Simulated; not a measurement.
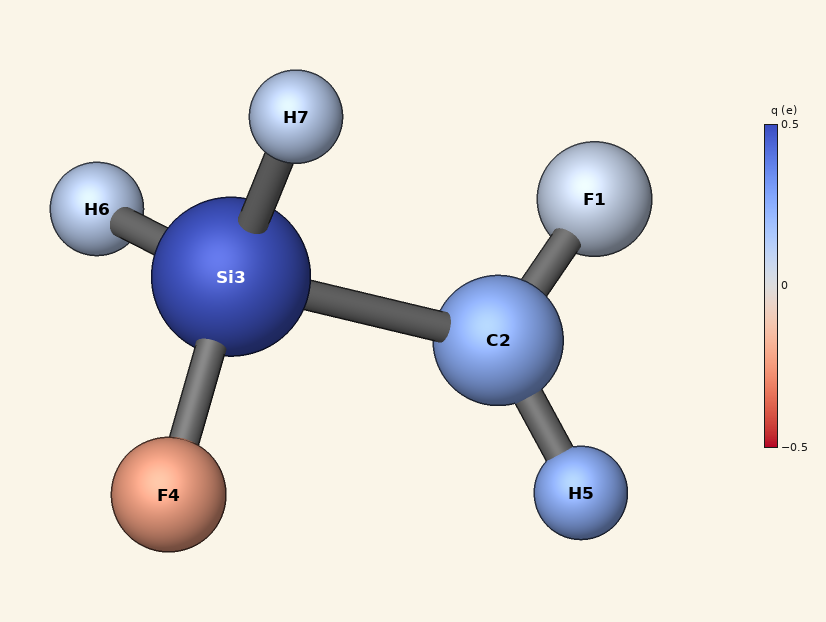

Atoms are coloured by their Mulliken charges. Charge +1, singlet. The geometry was computed by an optimisation with PBE0-D4/def2-TZVP. No frequency run is at hand to confirm it as a minimum. Method: RKS PBE0-D4/def2-TZVP.

Give the Mulliken charges atom by atom.

```
atom  value (e)
  F1       0.07
  C2       0.24
 Si3       0.48
  F4      −0.22
  H5       0.23
  H6       0.10
  H7       0.10
```

Mulliken values depend strongly on the basis set and can even reverse the polarity of a bond.

The PBE0-D4/def2-TZVP run behind this (7 atoms in its input) took 20 s of wall time on 2 threads of Arm Neoverse V1. The host was shared with other jobs. The program was a development build.
